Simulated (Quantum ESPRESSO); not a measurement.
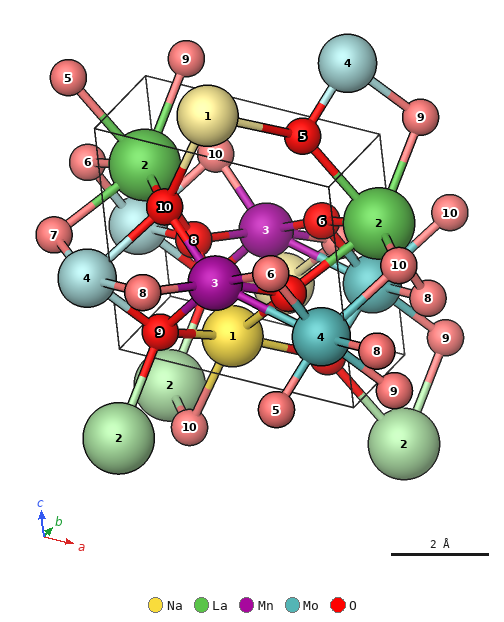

Fig. 1: The input geometry (ball-and-stick view of the cell of the calculation, seen slightly off an axis; neighbours outside the cell are drawn fainter; atoms are numbered from 1 in the order of the input).

## Run report: NaLaMnMoO6, band-structure run (part 1 of 3)

The run: band-structure run of NaLaMnMoO6 (10 atoms in the cell). Method and program: Kohn-Sham DFT of a periodic cell, r2SCAN, SG15 PBE 1.2, spin-polarised (Quantum ESPRESSO 7.5).

The structure was built on a prototype by a generator; it need not be a known phase. The run did not end well.

### The input
```
&CONTROL
  calculation = 'scf'
  prefix = 'pwscf'
  outdir = './tmp'
  pseudo_dir = './pseudo'
  tprnfor = .true.
  disk_io = 'low'
/
&SYSTEM
  ibrav = 0
  celldm(1) = 8
  nat = 10
  ntyp = 5
  ecutwfc = 88
  nbnd = 58
  input_dft = 'r2scan'
  occupations = 'smearing'
  smearing = 'fd'
  degauss = 0.00367493
  nspin = 2
  starting_magnetization(1) = 0
  starting_magnetization(2) = 0
  starting_magnetization(3) = 0.2667
  starting_magnetization(4) = 0.0714
  starting_magnetization(5) = 0
  nosym = .true.
/
&ELECTRONS
  conv_thr = 1d-08
  electron_maxstep = 120
  mixing_beta = 0.3
/
ATOMIC_SPECIES
Na    22.9898 Na_ONCV_PBE-1.2.upf
La   138.9055 La_ONCV_PBE-1.2.upf
Mn    54.9380 Mn_ONCV_PBE-1.2.upf
Mo    95.9500 Mo_ONCV_PBE-1.2.upf
O     15.9990 O_ONCV_PBE-1.2.upf
CELL_PARAMETERS alat
  1.2069066596994  -0.0015802834717   0.0024944384845
 -0.0565618650677   1.3438905443159   0.0016605968320
 -0.2194420840645  -0.6674087483800   1.2091507094724
ATOMIC_POSITIONS crystal
Na     0.4077600000    0.3808600000    0.0751900000
La     0.0369000000    0.6632500000    0.6859800000
Mn     0.4427100000    0.0426800000    0.4063800000
Mo     0.9025100000    0.9638700000    0.3044200000
O      0.7362700000    0.6956900000    0.9941700000
O      0.7228800000    0.9184600000    0.5529900000
O      0.7011200000    0.2736800000    0.3729200000
O      0.1922400000    0.7532500000    0.3666000000
O      0.1792600000    0.0336500000    0.1167200000
O      0.2003400000    0.2746200000    0.6319700000
K_POINTS automatic
4 4 3 0 0 0
```

### File bands.in
```
&CONTROL
  calculation = 'bands'
  prefix = 'pwscf'
  outdir = './tmp'
  pseudo_dir = './pseudo'
  disk_io = 'low'
  verbosity = 'high'
/
&SYSTEM
  ibrav = 0
  celldm(1) = 8
  nat = 10
  ntyp = 5
  ecutwfc = 88
  nbnd = 58
  input_dft = 'r2scan'
  occupations = 'smearing'
  smearing = 'fd'
  degauss = 0.00367493
  nspin = 2
  starting_magnetization(1) = 0
  starting_magnetization(2) = 0
  starting_magnetization(3) = 0.2667
  starting_magnetization(4) = 0.0714
  starting_magnetization(5) = 0
  nosym = .true.
/
&ELECTRONS
  conv_thr = 1d-08
  electron_maxstep = 120
  mixing_beta = 0.3
  diago_full_acc = .true.
  startingwfc = 'random'
/
ATOMIC_SPECIES
Na    22.9898 Na_ONCV_PBE-1.2.upf
La   138.9055 La_ONCV_PBE-1.2.upf
Mn    54.9380 Mn_ONCV_PBE-1.2.upf
Mo    95.9500 Mo_ONCV_PBE-1.2.upf
O     15.9990 O_ONCV_PBE-1.2.upf
CELL_PARAMETERS alat
  1.2069066596994  -0.0015802834717   0.0024944384845
 -0.0565618650677   1.3438905443159   0.0016605968320
 -0.2194420840645  -0.6674087483800   1.2091507094724
ATOMIC_POSITIONS crystal
Na     0.4077600000    0.3808600000    0.0751900000
La     0.0369000000    0.6632500000    0.6859800000
Mn     0.4427100000    0.0426800000    0.4063800000
Mo     0.9025100000    0.9638700000    0.3044200000
O      0.7362700000    0.6956900000    0.9941700000
O      0.7228800000    0.9184600000    0.5529900000
O      0.7011200000    0.2736800000    0.3729200000
O      0.1922400000    0.7532500000    0.3666000000
O      0.1792600000    0.0336500000    0.1167200000
O      0.2003400000    0.2746200000    0.6319700000
K_POINTS crystal
60
 0.5000000000  0.0000000000  0.0000000000 1
 0.4285714286  0.0000000000  0.0000000000 1
 0.3571428571  0.0000000000  0.0000000000 1
 0.2857142857  0.0000000000  0.0000000000 1
 0.2142857143  0.0000000000  0.0000000000 1
 0.1428571429  0.0000000000  0.0000000000 1
 0.0714285714  0.0000000000  0.0000000000 1
 0.0000000000  0.0000000000  0.0000000000 1
 0.0000000000 -0.0714285714  0.0000000000 1
 0.0000000000 -0.1428571429  0.0000000000 1
 0.0000000000 -0.2142857143  0.0000000000 1
 0.0000000000 -0.2857142857  0.0000000000 1
 0.0000000000 -0.3571428571  0.0000000000 1
 0.0000000000 -0.4285714286  0.0000000000 1
 0.0000000000 -0.5000000000  0.0000000000 1
 0.5000000000 -0.5000000000  0.0000000000 1
 0.4444444444 -0.4444444444  0.0000000000 1
 0.3888888889 -0.3888888889  0.0000000000 1
 0.3333333333 -0.3333333333  0.0000000000 1
 0.2777777778 -0.2777777778  0.0000000000 1
 0.2222222222 -0.2222222222  0.0000000000 1
 0.1666666667 -0.1666666667  0.0000000000 1
 0.1111111111 -0.1111111111  0.0000000000 1
 0.0555555556 -0.0555555556  0.0000000000 1
 0.0000000000  0.0000000000  0.0000000000 1
 0.0000000000  0.0714285714 -0.0714285714 1
 0.0000000000  0.1428571429 -0.1428571429 1
 0.0000000000  0.2142857143 -0.2142857143 1
 0.0000000000  0.2857142857 -0.2857142857 1
 0.0000000000  0.3571428571 -0.3571428571 1
 0.0000000000  0.4285714286 -0.4285714286 1
 0.0000000000  0.5000000000 -0.5000000000 1
 0.5000000000  0.5000000000 -0.5000000000 1
 0.4500000000  0.4500000000 -0.4500000000 1
 0.4000000000  0.4000000000 -0.4000000000 1
 0.3500000000  0.3500000000 -0.3500000000 1
 0.3000000000  0.3000000000 -0.3000000000 1
 0.2500000000  0.2500000000 -0.2500000000 1
 0.2000000000  0.2000000000 -0.2000000000 1
 0.1500000000  0.1500000000 -0.1500000000 1
 0.1000000000  0.1000000000 -0.1000000000 1
 0.0500000000  0.0500000000 -0.0500000000 1
 0.0000000000  0.0000000000  0.0000000000 1
 0.0000000000  0.0000000000 -0.0714285714 1
 0.0000000000  0.0000000000 -0.1428571429 1
 0.0000000000  0.0000000000 -0.2142857143 1
 0.0000000000  0.0000000000 -0.2857142857 1
 0.0000000000  0.0000000000 -0.3571428571 1
 0.0000000000  0.0000000000 -0.4285714286 1
 0.0000000000  0.0000000000 -0.5000000000 1
 0.5000000000  0.0000000000 -0.5000000000 1
 0.4444444444  0.0000000000 -0.4444444444 1
 0.3888888889  0.0000000000 -0.3888888889 1
 0.3333333333  0.0000000000 -0.3333333333 1
 0.2777777778  0.0000000000 -0.2777777778 1
 0.2222222222  0.0000000000 -0.2222222222 1
 0.1666666667  0.0000000000 -0.1666666667 1
 0.1111111111  0.0000000000 -0.1111111111 1
 0.0555555556  0.0000000000 -0.0555555556 1
 0.0000000000  0.0000000000  0.0000000000 1
```

Command:
```bash
OMP_NUM_THREADS=1 mpirun -n 4 pw.x -nk 2 -in pw.in > pw.out
OMP_NUM_THREADS=1 mpirun -n 4 pw.x -nk 4 -in bands.in > bands.out
```

### What the program printed
```
This program is part of the open-source Quantum ESPRESSO suite
     for quantum simulation of materials; please cite
         "P. Giannozzi et al., J. Phys.:Condens. Matter 21 395502 (2009);
         "P. Giannozzi et al., J. Phys.:Condens. Matter 29 465901 (2017);
         "P. Giannozzi et al., J. Chem. Phys. 152 154105 (2020);
          URL
     in publications or presentations arising from this work. More details at

     IMPORTANT: XC functional enforced from input :
     Exchange-correlation= R2SCAN
                           (   0   0   0   0   0 497 498)
     Any further DFT definition will be discarded
     Please, verify this is what you really want

     K-points division:     npool     =       2
     Subspace diagonalization in iterative solution of the eigenvalue problem:
     a serial algorithm will be used

     --------------------
     sticks:   dense  smooth     PW     G-vecs:    dense   smooth      PW
     Min        1453    1453    403                56034    56034    8179
     Max        1454    1454    404                56035    56035    8180
     Sum        2907    2907    807               112069   112069   16359

     Using Slab Decomposition

     bravais-lattice index     =            0
     lattice parameter (alat)  =       8.0000  a.u.
     unit-cell volume          =    1005.1801 (a.u.)^3
     number of atoms/cell      =           10
     number of atomic types    =            5
     number of electrons       =        85.00
     number of Kohn-Sham states=           58
     kinetic-energy cutoff     =      88.0000  Ry
     charge density cutoff     =     352.0000  Ry
     scf convergence threshold =      1.0E-08
     mixing beta               =       0.3000
     number of iterations used =            8  plain     mixing
     Exchange-correlation= R2SCAN
                           (   0   0   0   0   0 497 498)

     celldm(1)=   8.000000  celldm(2)=   0.000000  celldm(3)=   0.000000
     celldm(4)=   0.000000  celldm(5)=   0.000000  celldm(6)=   0.000000

     crystal axes: (cart. coord. in units of alat)
               a(1) = (   1.206907  -0.001580   0.002494 )
               a(2) = (  -0.056562   1.343891   0.001661 )
               a(3) = (  -0.219442  -0.667409   1.209151 )

     reciprocal axes: (cart. coord. in units 2 pi/alat)
               b(1) = (  0.828260  0.034651  0.169442 )
               b(2) = (  0.000125  0.743606  0.410467 )
               b(3) = ( -0.001709 -0.001093  0.826113 )

     PseudoPot. # 1 for Na read from file:
     Na_ONCV_PBE-1.2.upf
     Pseudo is Norm-conserving, Zval =  9.0
     Generated using ONCVPSP code by D. R. Hamann
     Using radial grid of  602 points,  4 beta functions with:
                l(1) =   0
                l(2) =   0
                l(3) =   1
                l(4) =   1

     PseudoPot. # 2 for La read from file:
     La_ONCV_PBE-1.2.upf
     Pseudo is Norm-conserving, Zval = 11.0
     Generated using ONCVPSP code by D. R. Hamann
     Using radial grid of  602 points,  8 beta functions with:
                l(1) =   0
                l(2) =   0
                l(3) =   1
                l(4) =   1
                l(5) =   2
                l(6) =   2
                l(7) =   3
                l(8) =   3

     PseudoPot. # 3 for Mn read from file:
     Mn_ONCV_PBE-1.2.upf
     Pseudo is Norm-conserving, Zval = 15.0
     Generated using ONCVPSP code by D. R. Hamann
     Using radial grid of  602 points,  6 beta functions with:
                l(1) =   0
                l(2) =   0
                l(3) =   1
                l(4) =   1
                l(5) =   2
                l(6) =   2

     PseudoPot. # 4 for Mo read from file:
     Mo_ONCV_PBE-1.2.upf
     Pseudo is Norm-conserving, Zval = 14.0
     Generated using ONCVPSP code by D. R. Hamann
     Using radial grid of  602 points,  6 beta functions with:
                l(1) =   0
                l(2) =   0
                l(3) =   1
                l(4) =   1
                l(5) =   2
                l(6) =   2

     PseudoPot. # 5 for O  read from file:
     O_ONCV_PBE-1.2.upf
     Pseudo is Norm-conserving, Zval =  6.0
     Generated using ONCVPSP code by D. R. Hamann
     Using radial grid of  602 points,  4 beta functions with:
                l(1) =   0
                l(2) =   0
                l(3) =   1
                l(4) =   1

     atomic species   valence    mass     pseudopotential
     Na                9.00    22.98980     Na( 1.00)
     La               11.00   138.90550     La( 1.00)
     Mn               15.00    54.93800     Mn( 1.00)
     Mo               14.00    95.95000     Mo( 1.00)
     O                 6.00    15.99900     O ( 1.00)

     Starting magnetic structure
     atomic species   magnetization
     Na              0.000
     La              0.000
     Mn              0.267
     Mo              0.071
     O               0.000

     No symmetry found

   Cartesian axes

     site n.     atom                  positions (alat units)
         1        Na     tau(   1) = (   0.4540863   0.4610073   0.0925656  )
         2        La     tau(   2) = (  -0.1435127   0.4334480   0.8306466  )
         3        Mn     tau(   3) = (   0.4427187  -0.2145639   0.4925499  )
         4        Mo     tau(   4) = (   0.9679245   1.0907370   0.3719415  )
         5        O      tau(   5) = (   0.6310969   0.2702499   1.2050932  )
         6        O      tau(   6) = (   0.6991496   0.8640970   0.6719766  )
         7        O      tau(   7) = (   0.7488722   0.1177979   0.4531199  )
         8        O      tau(   8) = (   0.1089630   0.7673097   0.4450050  )
         9        O      tau(   9) = (   0.1888335  -0.0329613   0.1416351  )
        10        O      tau(  10) = (   0.0875778  -0.0530397   0.7651027  )

     number of k points=    26  Fermi-Dirac smearing, width (Ry)=  0.0037
                       cart. coord. in units 2pi/alat
        k(    1) = (   0.0000000   0.0000000   0.0000000), wk =   0.0208333
        k(    2) = (  -0.0005696  -0.0003642   0.2753712), wk =   0.0416667
        k(    3) = (   0.0000313   0.1859016   0.1026168), wk =   0.0416667
        k(    4) = (  -0.0005383   0.1855373   0.3779880), wk =   0.0416667
        k(    5) = (   0.0006009   0.1862658  -0.1727543), wk =   0.0416667
        k(    6) = (  -0.0000626  -0.3718031  -0.2052337), wk =   0.0208333
        k(    7) = (  -0.0006323  -0.3721674   0.0701375), wk =   0.0416667
        k(    8) = (   0.2070649   0.0086626   0.0423605), wk =   0.0416667
        k(    9) = (   0.2064953   0.0082984   0.3177317), wk =   0.0416667
        k(   10) = (   0.2076345   0.0090269  -0.2330106), wk =   0.0416667
        k(   11) = (   0.2070962   0.1945642   0.1449774), wk =   0.0416667
        k(   12) = (   0.2065266   0.1942000   0.4203485), wk =   0.0416667
        k(   13) = (   0.2076659   0.1949284  -0.1303938), wk =   0.0416667
        k(   14) = (   0.2070023  -0.3631405  -0.1628731), wk =   0.0416667
        k(   15) = (   0.2064326  -0.3635048   0.1124980), wk =   0.0416667
        k(   16) = (   0.2075719  -0.3627763  -0.4382443), wk =   0.0416667
        k(   17) = (   0.2070336  -0.1772389  -0.0602563), wk =   0.0416667
        k(   18) = (   0.2064640  -0.1776032   0.2151149), wk =   0.0416667
        k(   19) = (   0.2076032  -0.1768747  -0.3356275), wk =   0.0416667
        k(   20) = (  -0.4141298  -0.0173253  -0.0847211), wk =   0.0208333
        k(   21) = (  -0.4146994  -0.0176895   0.1906501), wk =   0.0416667
        k(   22) = (  -0.4140985   0.1685763   0.0178958), wk =   0.0416667
        k(   23) = (  -0.4146681   0.1682121   0.2932669), wk =   0.0416667
        k(   24) = (  -0.4135289   0.1689405  -0.2574754), wk =   0.0416667
        k(   25) = (  -0.4141925  -0.3891284  -0.2899547), wk =   0.0208333
        k(   26) = (  -0.4147621  -0.3894927  -0.0145836), wk =   0.0416667

     Dense  grid:   112069 G-vectors     FFT dimensions: (  60,  72,  72)

     WARNING: libxc functional with ID  497 depends
      on external parameters: check the user_guide of
      QE if you need to modify them or to check their
      default values.

     WARNING: libxc functional with ID  498 depends
      on external parameters: check the user_guide of
      QE if you need to modify them or to check their
      default values.
     Generating pointlists ...
     new r_m :   0.2322 (alat units)  1.8573 (a.u.) for type    1
     new r_m :   0.2238 (alat units)  1.7904 (a.u.) for type    2
     new r_m :   0.1844 (alat units)  1.4755 (a.u.) for type    3
     new r_m :   0.1743 (alat units)  1.3946 (a.u.) for type    4
     new r_m :   0.1743 (alat units)  1.3946 (a.u.) for type    5

     Initial potential from superposition of free atoms

     starting charge      84.4115, renormalised to      85.0000
     Starting wfcs are random

     Self-consistent Calculation

     iteration #  1     ecut=    88.00 Ry     beta= 0.30
     Davidson diagonalization with overlap
     ethr =  1.00E-02,  avg # of iterations = 12.7

     total energy              =    -677.05820448 Ry
     estimated scf accuracy    <      41.55787110 Ry

     total magnetization       =     4.11 Bohr mag/cell
     absolute magnetization    =     4.24 Bohr mag/cell

     iteration #  2     ecut=    88.00 Ry     beta= 0.30
     Davidson diagonalization with overlap
     ethr =  1.00E-02,  avg # of iterations =  1.1

     total energy              =    -677.62555917 Ry
     estimated scf accuracy    <      15.62154501 Ry

     total magnetization       =     3.01 Bohr mag/cell
     absolute magnetization    =     4.07 Bohr mag/cell

     iteration #  3     ecut=    88.00 Ry     beta= 0.30
     Davidson diagonalization with overlap
     ethr =  1.00E-02,  avg # of iterations =  1.0

     total energy              =    -677.78737762 Ry
     estimated scf accuracy    <       6.33727768 Ry

     total magnetization       =     4.80 Bohr mag/cell
     absolute magnetization    =     4.81 Bohr mag/cell

     iteration #  4     ecut=    88.00 Ry     beta= 0.30
     Davidson diagonalization with overlap
     ethr =  7.46E-03,  avg # of iterations =  1.0

     total energy              =    -678.01379415 Ry
     estimated scf accuracy    <       0.99331383 Ry

     total magnetization       =     3.00 Bohr mag/cell
     absolute magnetization    =     4.27 Bohr mag/cell

     iteration #  5     ecut=    88.00 Ry     beta= 0.30
     Davidson diagonalization with overlap
     ethr =  1.17E-03,  avg # of iterations =  1.6

     total energy              =    -678.03081146 Ry
     estimated scf accuracy    <       0.07497907 Ry

     total magnetization       =     3.00 Bohr mag/cell
     absolute magnetization    =     4.42 Bohr mag/cell

     iteration #  6     ecut=    88.00 Ry     beta= 0.30
     Davidson diagonalization with overlap
     c_bands:  1 eigenvalues not converged
     ethr =  8.82E-05,  avg # of iterations = 11.4

     total energy              =    -678.04295770 Ry
     estimated scf accuracy    <       0.02416661 Ry

     total magnetization       =     3.00 Bohr mag/cell
     absolute magnetization    =     4.47 Bohr mag/cell

     iteration #  7     ecut=    88.00 Ry     beta= 0.30
     Davidson diagonalization with overlap
     ethr =  2.84E-05,  avg # of iterations =  1.5

     total energy              =    -678.04584573 Ry
     estimated scf accuracy    <       0.00731311 Ry

     total magnetization       =     3.00 Bohr mag/cell
     absolute magnetization    =     4.53 Bohr mag/cell

     iteration #  8     ecut=    88.00 Ry     beta= 0.30
     Davidson diagonalization with overlap
     ethr =  8.60E-06,  avg # of iterations =  3.1

     total energy              =    -678.04694166 Ry
     estimated scf accuracy    <       0.00165213 Ry

     total magnetization       =     3.00 Bohr mag/cell
     absolute magnetization    =     4.61 Bohr mag/cell

     iteration #  9     ecut=    88.00 Ry     beta= 0.30
     Davidson diagonalization with overlap
     c_bands:  3 eigenvalues not converged
     c_bands:  1 eigenvalues not converged
     c_bands:  1 eigenvalues not converged
     c_bands:  2 eigenvalues not converged
     c_bands:  2 eigenvalues not converged
     c_bands:  1 eigenvalues not converged
     ethr =  1.94E-06,  avg # of iterations =  8.0

     total energy              =    -678.04728281 Ry
     estimated scf accuracy    <       0.00068263 Ry

     total magnetization       =     3.00 Bohr mag/cell
     absolute magnetization    =     4.68 Bohr mag/cell

     iteration # 10     ecut=    88.00 Ry     beta= 0.30
     Davidson diagonalization with overlap
     ethr =  8.03E-07,  avg # of iterations =  1.2

     total energy              =    -678.04735952 Ry
     estimated scf accuracy    <       0.00035738 Ry

     total magnetization       =     3.00 Bohr mag/cell
     absolute magnetization    =     4.69 Bohr mag/cell

     iteration # 11     ecut=    88.00 Ry     beta= 0.30
     Davidson diagonalization with overlap
     ethr =  4.20E-07,  avg # of iterations =  2.0

     total energy              =    -678.04743801 Ry
     estimated scf accuracy    <       0.00008296 Ry

     total magnetization       =     3.00 Bohr mag/cell
     absolute magnetization    =     4.73 Bohr mag/cell

     iteration # 12     ecut=    88.00 Ry     beta= 0.30
     Davidson diagonalization with overlap
     c_bands:  1 eigenvalues not converged
     ethr =  9.76E-08,  avg # of iterations =  3.0
```

Time and hardware: the r2SCAN band structure behind this (10 atoms in its input) lasted 27 min of wall time on 4 MPI ranks of Arm Neoverse V1. The host was shared with other jobs.
